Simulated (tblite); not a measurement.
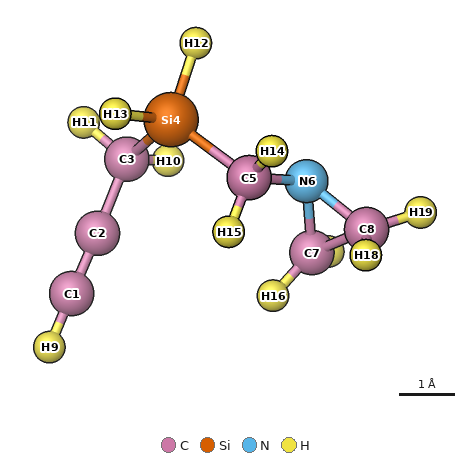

The structure as given in the input (ball-and-stick view, seen at a tilt; atoms are numbered from 1 in the order of the input). Bond lengths as drawn: C–C 1.20 to 1.50 Å, C–H 1.07 to 1.10 Å, C–N 1.46 to 1.48 Å, C–Si 1.87 to 1.88 Å and H–Si 1.49 to 1.51 Å.

# C6H11NSi: geometry relaxation

- system: C6H11NSi, SMILES C#CC[SiH2]CN1CC1
- method: GFN2-xTB geometry optimisation, gas phase (tblite 0.8.0)

Input file
```
{"job": {"xc": "GFN2-xTB", "basis": "xTB", "kind": "relax"}, "charge": 0, "multiplicity": 1}
C      2.486700     1.783900     1.134800
C      2.268800     0.938800     0.304800
C      2.041300    -0.105000    -0.701100
Si     0.986900    -1.528800    -0.116200
C     -0.713100    -0.968200     0.462200
N     -1.431100    -0.349200    -0.673700
C     -1.567000     1.106600    -0.570100
C     -2.722000     0.195300    -0.276800
H      2.670900     2.540700     1.863200
H      1.543800     0.353300    -1.571100
H      2.992000    -0.494100    -1.054300
H      0.870700    -2.558400    -1.187700
H      1.668000    -2.215700     1.037400
H     -1.265200    -1.849100     0.789200
H     -0.608000    -0.293700     1.323500
H     -1.101600     1.623200     0.273200
H     -1.565000     1.647900    -1.501900
H     -3.054300     0.065600     0.745400
H     -3.511300     0.116100    -1.020000
```

The first line tells a small driver script what to run in tblite; the rest is the geometry in Å.

Launch command:
```bash
OMP_NUM_THREADS=1 python <driver script> task.json out
```

The program's output
```
step      E/eV     max force
  0    -625.50019    1.593
  1    -625.58845    0.643
  2    -625.61087    0.268
  3    -625.61713    0.531
  4    -625.62099    0.932
  5    -625.62926    0.191
  6    -625.63350    0.239
  7    -625.63773    0.236
  8    -625.63999    0.120
  9    -625.64180    0.094
 10    -625.64356    0.118
 11    -625.64558    0.143
 12    -625.64744    0.125
 13    -625.64894    0.094
 14    -625.65020    0.108
 15    -625.65157    0.105
 16    -625.65316    0.140
 17    -625.65473    0.113
 18    -625.65594    0.077
 19    -625.65675    0.059
 20    -625.65735    0.065
 21    -625.65794    0.067
 22    -625.65861    0.062
 23    -625.65927    0.061
 24    -625.65986    0.059
 25    -625.66043    0.064
 26    -625.66114    0.068
 27    -625.66206    0.094
 28    -625.66304    0.081
 29    -625.66383    0.076
 30    -625.66450    0.078
 31    -625.66529    0.076
 32    -625.66630    0.102
 33    -625.66729    0.080
 34    -625.66800    0.061
 35    -625.66855    0.056
 36    -625.66917    0.076
 37    -625.67000    0.091
 38    -625.67094    0.087
 39    -625.67184    0.080
 40    -625.67276    0.063
 41    -625.67376    0.085
 42    -625.67472    0.073
 43    -625.67540    0.059
 44    -625.67589    0.059
 45    -625.67644    0.066
 46    -625.67727    0.085
 47    -625.67832    0.090
 48    -625.67924    0.076
 49    -625.67981    0.049
 50    -625.68019    0.046
 51    -625.68054    0.041
 52    -625.68088    0.042
 53    -625.68113    0.035
 54    -625.68113    0.035
 55    -625.68122    0.036
 56    -625.68129    0.154
 57    -625.68145    0.032
 58    -625.68151    0.029
 59    -625.68165    0.018
 60    -625.68180    0.029
 61    -625.68193    0.033
 62    -625.68214    0.033
 63    -625.68236    0.040
 64    -625.68256    0.039
 65    -625.68270    0.035
 66    -625.68286    0.033
 67    -625.68310    0.045
 68    -625.68342    0.057
 69    -625.68374    0.049
 70    -625.68396    0.029
 71    -625.68413    0.031
 72    -625.68432    0.034
 73    -625.68453    0.046
 74    -625.68472    0.041
 75    -625.68487    0.027
 76    -625.68502    0.024
 77    -625.68518    0.033
 78    -625.68533    0.039
 79    -625.68544    0.032
 80    -625.68554    0.023
 81    -625.68564    0.019
 82    -625.68574    0.022
 83    -625.68583    0.021
 84    -625.68591    0.020
 85    -625.68599    0.020
 86    -625.68608    0.020
 87    -625.68617    0.021
 88    -625.68626    0.028
 89    -625.68636    0.037
 90    -625.68647    0.035
 91    -625.68658    0.025
 92    -625.68668    0.024
 93    -625.68679    0.023
 94    -625.68690    0.032
 95    -625.68705    0.032
 96    -625.68721    0.034
 97    -625.68741    0.035
 98    -625.68765    0.034
 99    -625.68795    0.050
100    -625.68824    0.048
101    -625.68845    0.031
102    -625.68861    0.024
103    -625.68878    0.026
104    -625.68894    0.028
105    -625.68905    0.022
106    -625.68914    0.024
107    -625.68922    0.021
108    -625.68931    0.026
109    -625.68940    0.022
110    -625.68948    0.016
111    -625.68952    0.014
112    -625.68957    0.014
113    -625.68960    0.014
114    -625.68963    0.014
115    -625.68967    0.018
116    -625.68974    0.020
117    -625.68981    0.016
118    -625.68987    0.014
119    -625.68989    0.013
120    -625.68991    0.042
121    -625.68993    0.019
122    -625.68996    0.014
123    -625.69002    0.012
124    -625.69004    0.012
125    -625.69008    0.012
126    -625.69010    0.010
127    -625.69011    0.009
128    -625.69013    0.009
129    -625.69014    0.008
130    -625.69016    0.009
131    -625.69017    0.010
132    -625.69019    0.012
133    -625.69022    0.014
134    -625.69025    0.016
135    -625.69029    0.014
136    -625.69031    0.012
137    -625.69033    0.009
138    -625.69034    0.010
139    -625.69036    0.010
140    -625.69037    0.010
141    -625.69039    0.008
142    -625.69040    0.007
143    -625.69041    0.006
144    -625.69042    0.008
145    -625.69043    0.007
146    -625.69045    0.008
147    -625.69046    0.008
148    -625.69047    0.005
149    -625.69047    0.006
150    -625.69048    0.006
151    -625.69049    0.004
152    -625.69049    0.004
```

Trajectory as extended XYZ (Å, eV, eV/Å), 6 of the 12 frames kept, from step=0 to step=152
```
19
Properties=species:S:1:pos:R:3:forces:R:3 step=0 energy=-625.50019
C     2.4867    1.7839    1.1348   -0.0850  -0.1630  -0.1580
C     2.2688    0.9388    0.3048    0.1220  -0.0740  -0.0090
C     2.0413   -0.1050   -0.7011    0.1690   1.2840  -0.0880
Si    0.9869   -1.5288   -0.1162    0.2290  -1.5280   0.3860
C    -0.7131   -0.9682    0.4622   -0.1350   0.1880  -0.5450
N    -1.4311   -0.3492   -0.6737   -0.1280   0.6210   1.3300
C    -1.5670    1.1066   -0.5701   -0.4770  -0.9440   0.3710
C    -2.7220    0.1953   -0.2768    0.4730   0.4000  -0.6810
H     2.6709    2.5407    1.8632   -0.1280  -0.4580  -0.4460
H     1.5438    0.3533   -1.5711    0.1510   0.0270   0.1990
H     2.9920   -0.4941   -1.0543    0.2200   0.0870   0.0420
H     0.8707   -2.5584   -1.1877   -0.0060   0.3740   0.1960
H     1.6680   -2.2157    1.0374   -0.2120   0.2810  -0.3230
H    -1.2652   -1.8491    0.7892   -0.1660   0.0660  -0.0110
H    -0.6080   -0.2937    1.3235   -0.2480   0.0080  -0.0640
H    -1.1016    1.6232    0.2732   -0.0420  -0.1730  -0.2690
H    -1.5650    1.6479   -1.5019    0.0620  -0.0040  -0.0680
H    -3.0543    0.0656    0.7454    0.0740   0.0370   0.0210
H    -3.5113    0.1161   -1.0200    0.1260  -0.0290   0.1160
19
Properties=species:S:1:pos:R:3:forces:R:3 step=27 energy=-625.66206
C     2.4350    1.7513    1.1247   -0.0230  -0.0400  -0.0210
C     2.2569    0.9328    0.2695    0.0090   0.0270   0.0390
C     2.0303   -0.0640   -0.7430   -0.0330  -0.0590  -0.0420
Si    1.0046   -1.5453   -0.0968   -0.0460  -0.0030  -0.0160
C    -0.7182   -1.0039    0.5201   -0.0070  -0.0030   0.0070
N    -1.4348   -0.3640   -0.5618    0.0150  -0.0150  -0.0090
C    -1.5261    1.0693   -0.5708   -0.0310   0.0080  -0.0030
C    -2.7148    0.2360   -0.2796    0.0030   0.0560  -0.0210
H     2.6006    2.4704    1.8666    0.0120   0.0730   0.0580
H     1.5302    0.4029   -1.5938   -0.0410  -0.0080   0.0000
H     2.9926   -0.4391   -1.0962    0.0430   0.0350  -0.0100
H     0.8383   -2.4820   -1.2103   -0.0050  -0.0170  -0.0180
H     1.7188   -2.1821    1.0182    0.0120   0.0100   0.0080
H    -1.2816   -1.8972    0.8015   -0.0070  -0.0010   0.0280
H    -0.6610   -0.3637    1.4137   -0.0020  -0.0070   0.0090
H    -1.0831    1.6329    0.2473    0.0140  -0.0520  -0.0420
H    -1.4326    1.5375   -1.5424    0.0120   0.0020   0.0280
H    -3.0959    0.2188    0.7383    0.0510  -0.0040  -0.0340
H    -3.4690    0.0987   -1.0444    0.0240  -0.0020   0.0390
19
Properties=species:S:1:pos:R:3:forces:R:3 step=55 energy=-625.68122
C     2.3040    1.7586    1.1612    0.0040   0.0080   0.0350
C     2.1315    0.9501    0.2952   -0.0010  -0.0120  -0.0320
C     1.9105   -0.0239   -0.7443   -0.0040  -0.0160   0.0090
Si    0.9972   -1.5805   -0.1020   -0.0130  -0.0110   0.0120
C    -0.7187   -1.0607    0.5498    0.0000  -0.0010  -0.0070
N    -1.4223   -0.4299   -0.5455   -0.0020   0.0120  -0.0010
C    -1.3822    1.0044   -0.6312    0.0010   0.0070  -0.0060
C    -2.6302    0.3031   -0.2613    0.0040   0.0110   0.0090
H     2.4733    2.4678    1.9150   -0.0130   0.0040   0.0000
H     1.3212    0.4389   -1.5392    0.0180  -0.0100  -0.0070
H     2.8748   -0.3089   -1.1701    0.0010   0.0070  -0.0010
H     0.8289   -2.5035   -1.2277    0.0030   0.0040   0.0100
H     1.7623   -2.2004    0.9879    0.0120   0.0110  -0.0050
H    -1.2916   -1.9411    0.8511    0.0100  -0.0050  -0.0130
H    -0.6480   -0.4054    1.4326   -0.0080  -0.0050  -0.0140
H    -0.8549    1.5579    0.1402    0.0040  -0.0040   0.0110
H    -1.2756    1.4152   -1.6259   -0.0130  -0.0040  -0.0240
H    -2.9700    0.3714    0.7670    0.0020   0.0040   0.0170
H    -3.4200    0.1962   -0.9923   -0.0050   0.0010   0.0080
19
Properties=species:S:1:pos:R:3:forces:R:3 step=96 energy=-625.68721
C     2.2131    1.7618    1.1663    0.0030  -0.0100   0.0100
C     2.1013    0.9517    0.2914   -0.0060   0.0010  -0.0010
C     1.9430   -0.0372   -0.7457   -0.0130  -0.0020   0.0100
Si    1.0035   -1.5867   -0.1216    0.0060   0.0060  -0.0070
C    -0.7256   -1.0779    0.5083    0.0220  -0.0060   0.0020
N    -1.4653   -0.4362   -0.5557   -0.0050   0.0070   0.0190
C    -1.3730    0.9950   -0.6615   -0.0190   0.0050   0.0020
C    -2.6194    0.3496   -0.1955    0.0040   0.0120  -0.0070
H     2.3319    2.4750    1.9263   -0.0100   0.0070  -0.0100
H     1.3958    0.4088   -1.5796    0.0230   0.0010  -0.0010
H     2.9313   -0.3240   -1.1122   -0.0220   0.0080  -0.0010
H     0.8854   -2.5201   -1.2449   -0.0180   0.0010   0.0090
H     1.7454   -2.1871    0.9957   -0.0020  -0.0020  -0.0090
H    -1.2854   -1.9689    0.8051    0.0080   0.0180   0.0080
H    -0.6469   -0.4311    1.3979   -0.0080  -0.0330   0.0040
H    -0.7721    1.5328    0.0661    0.0050   0.0010  -0.0180
H    -1.3255    1.3885   -1.6681    0.0110   0.0020   0.0010
H    -2.8829    0.4432    0.8540    0.0220  -0.0080  -0.0090
H    -3.4644    0.2719   -0.8656    0.0000  -0.0070  -0.0030
19
Properties=species:S:1:pos:R:3:forces:R:3 step=124 energy=-625.69004
C     2.1099    1.7783    1.1701   -0.0050  -0.0020   0.0010
C     2.0485    0.9577    0.2999   -0.0030  -0.0040  -0.0020
C     1.9479   -0.0415   -0.7347    0.0030   0.0010   0.0020
Si    0.9969   -1.5992   -0.1486    0.0050  -0.0040  -0.0020
C    -0.7181   -1.0930    0.5159    0.0000   0.0010   0.0010
N    -1.4750   -0.4484   -0.5335    0.0020   0.0010   0.0060
C    -1.3368    0.9749   -0.6880    0.0030   0.0000  -0.0030
C    -2.5856    0.3890   -0.1565   -0.0080  -0.0050   0.0050
H     2.1784    2.5072    1.9213    0.0000  -0.0050  -0.0030
H     1.4400    0.3949   -1.5979    0.0030   0.0030   0.0040
H     2.9543   -0.3206   -1.0537   -0.0010   0.0000   0.0010
H     0.8445   -2.4943   -1.2981    0.0000  -0.0020   0.0010
H     1.7466   -2.2447    0.9378   -0.0010   0.0020  -0.0050
H    -1.2742   -1.9842    0.8178   -0.0030  -0.0030   0.0030
H    -0.6244   -0.4554    1.4099    0.0010   0.0120  -0.0020
H    -0.6905    1.5141   -0.0018   -0.0030   0.0000  -0.0070
H    -1.3110    1.3314   -1.7091    0.0030   0.0090   0.0000
H    -2.8014    0.5239    0.8990    0.0040  -0.0040   0.0090
H    -3.4598    0.3193   -0.7890    0.0020   0.0000  -0.0080
19
Properties=species:S:1:pos:R:3:forces:R:3 step=152 energy=-625.69049
C     2.0780    1.7651    1.1769    0.0010   0.0000   0.0020
C     2.0372    0.9490    0.3013    0.0010  -0.0020  -0.0020
C     1.9553   -0.0480   -0.7369   -0.0010  -0.0020  -0.0010
Si    0.9982   -1.6049   -0.1583   -0.0010   0.0020   0.0000
C    -0.7052   -1.0792    0.5213    0.0010   0.0000   0.0010
N    -1.4702   -0.4459   -0.5295    0.0020  -0.0020  -0.0020
C    -1.3382    0.9768   -0.6947   -0.0020   0.0000  -0.0010
C    -2.5815    0.3900   -0.1510    0.0000  -0.0010   0.0010
H     2.1312    2.4907    1.9324    0.0010   0.0020   0.0000
H     1.4571    0.3882   -1.6057   -0.0010   0.0030   0.0000
H     2.9664   -0.3234   -1.0434    0.0010  -0.0020   0.0030
H     0.8286   -2.4937   -1.3099    0.0010   0.0020   0.0000
H     1.7514   -2.2619    0.9186   -0.0020   0.0010  -0.0010
H    -1.2636   -1.9611    0.8453   -0.0010   0.0000  -0.0010
H    -0.5961   -0.4260    1.4023    0.0020   0.0000   0.0010
H    -0.6889    1.5225   -0.0167   -0.0020   0.0010  -0.0010
H    -1.3204    1.3283   -1.7177    0.0010  -0.0010  -0.0020
H    -2.7904    0.5295    0.9053   -0.0020   0.0010   0.0020
H    -3.4587    0.3132   -0.7787    0.0000   0.0000   0.0010
```

Key numbers

| quantity | value |
| --- | --- |
| outcome | converged |
| total energy | −625.6905 eV |
| hardware | 1 CPU thread, shared host |
| wall time | 1.2 s |
| peak memory | 1.1 GiB |

Hardware used: one thread of AMD EPYC 7B13. The machine was shared with other jobs.
